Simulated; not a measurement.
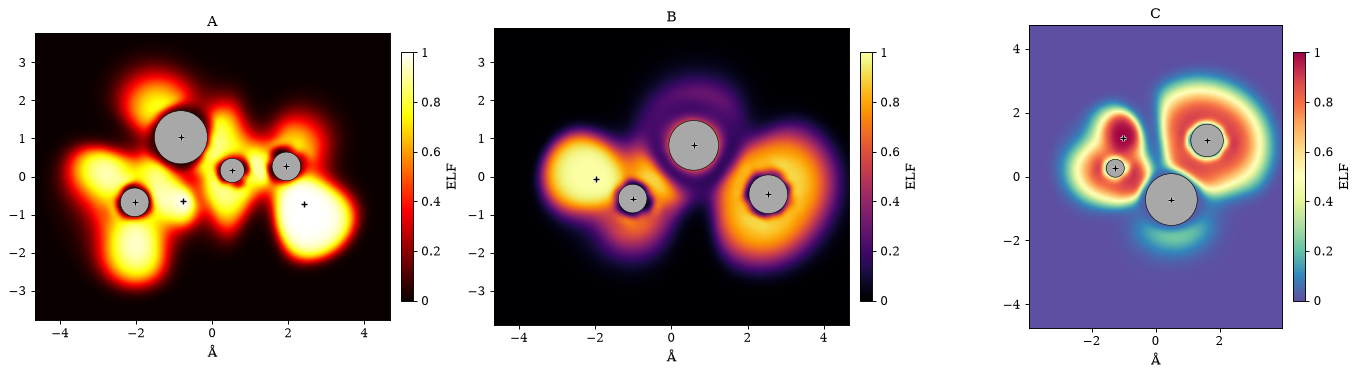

The electron localisation function of 3 systems, each on a plane through atoms (crosses mark nuclei in the plane; grey discs cover the cores).

Theory: RKS PBE0-D4/def2-TZVPP.

System 1: C₂H₉NSi, the plane of atoms N3, C4 and H11. A transition-state structure; geometry: PBE0-D4/def2-TZVP.

```yaml
atoms:
  - { symbol: Si, position_ang: [-0.2672, 0.1731, 0.9755] }
  - { symbol: C, position_ang: [0.1644, 1.9067, -0.1468] }
  - { symbol: N, position_ang: [0.0629, -0.7895, -0.2819] }
  - { symbol: C, position_ang: [0.0820, -2.1584, -0.6849] }
  - { symbol: H, position_ang: [0.2749, 0.6986, -0.5598] }
  - { symbol: H, position_ang: [0.6622, 0.5025, 2.1037] }
  - { symbol: H, position_ang: [-1.6450, 0.4353, 1.5075] }
  - { symbol: H, position_ang: [-0.2569, 2.2547, -1.0934] }
  - { symbol: H, position_ang: [-0.5117, 2.3290, 0.6145] }
  - { symbol: H, position_ang: [1.1651, 2.3000, 0.0157] }
  - { symbol: H, position_ang: [0.2385, -2.2319, -1.7674] }
  - { symbol: H, position_ang: [-0.8588, -2.6849, -0.4696] }
  - { symbol: H, position_ang: [0.8896, -2.7353, -0.2134] }
```

System 2: CH₆AlClO, the plane of atoms Cl4, Al1 and O6. The reactant side of a reaction path; geometry: PBE0-D4/def2-TZVP.

```yaml
atoms:
  - { symbol: Al, position_ang: [-0.3680, -0.4585, 0.3667] }
  - { symbol: H, position_ang: [-0.1541, -2.0112, 0.6487] }
  - { symbol: C, position_ang: [-0.6996, 0.2632, -1.4089] }
  - { symbol: Cl, position_ang: [-1.2730, 0.6300, 2.0012] }
  - { symbol: H, position_ang: [2.0188, -0.5694, 1.2019] }
  - { symbol: O, position_ang: [1.4723, 0.1593, 0.8847] }
  - { symbol: H, position_ang: [-0.0230, -0.1663, -2.1544] }
  - { symbol: H, position_ang: [-0.5818, 1.3504, -1.4352] }
  - { symbol: H, position_ang: [-1.7205, 0.0428, -1.7364] }
  - { symbol: H, position_ang: [1.3288, 0.7596, 1.6317] }
```

System 3: CH₅ClSn, the plane of atoms Sn1, C3 and H8. The reactant side of a reaction path; geometry: PBE0-D4/def2-TZVP; core potentials replace the inner electrons of Sn.

```yaml
atoms:
  - { symbol: Sn, position_ang: [-0.3225, 0.0910, 0.8966] }
  - { symbol: Cl, position_ang: [-2.6173, -0.1010, 0.4682] }
  - { symbol: C, position_ang: [0.6324, -0.0845, -0.9954] }
  - { symbol: H, position_ang: [0.2789, 0.7099, -1.6519] }
  - { symbol: H, position_ang: [-0.1210, 1.6193, 1.6255] }
  - { symbol: H, position_ang: [0.0489, -1.1799, 1.9710] }
  - { symbol: H, position_ang: [0.3867, -1.0509, -1.4343] }
  - { symbol: H, position_ang: [1.7139, -0.0039, -0.8795] }
```

> Which map belongs to which system?

Panel A is system 1, C₂H₉NSi: the plane holds Si, C, N and H. C–N (1.43 Å): the ELF peaks at about 0.90 between the atoms; a shared electron pair. Panel B is system 3, CH₅ClSn: the plane holds Sn, Cl, C and H. C–Sn (2.13 Å): the ELF peaks at about 0.90 in the valence shell of C, 0.7 Å from its nucleus, and drops to about 0.20 between the two atoms. Panel C is system 2, CH₆AlClO: the plane holds Al, Cl, O and H. Al–O (2.01 Å): the ELF peaks at about 0.90 in the valence shell of O, 0.6 Å from its nucleus, and is about 0.50 at the midpoint.

Timing: 3 timed runs behind this (PBE0-D4/def2-TZVPP; inputs of 8 to 13 atoms) took 5 to 6 s of wall time each, on 4 threads of AMD EPYC or Intel Xeon at 2.5 GHz. Launch command: `dft run in.yaml --threads 4 --pin off --events-out ev --progress --plain --max-ram 9574MiB`. The hosts were shared with other jobs. The program was a development build.
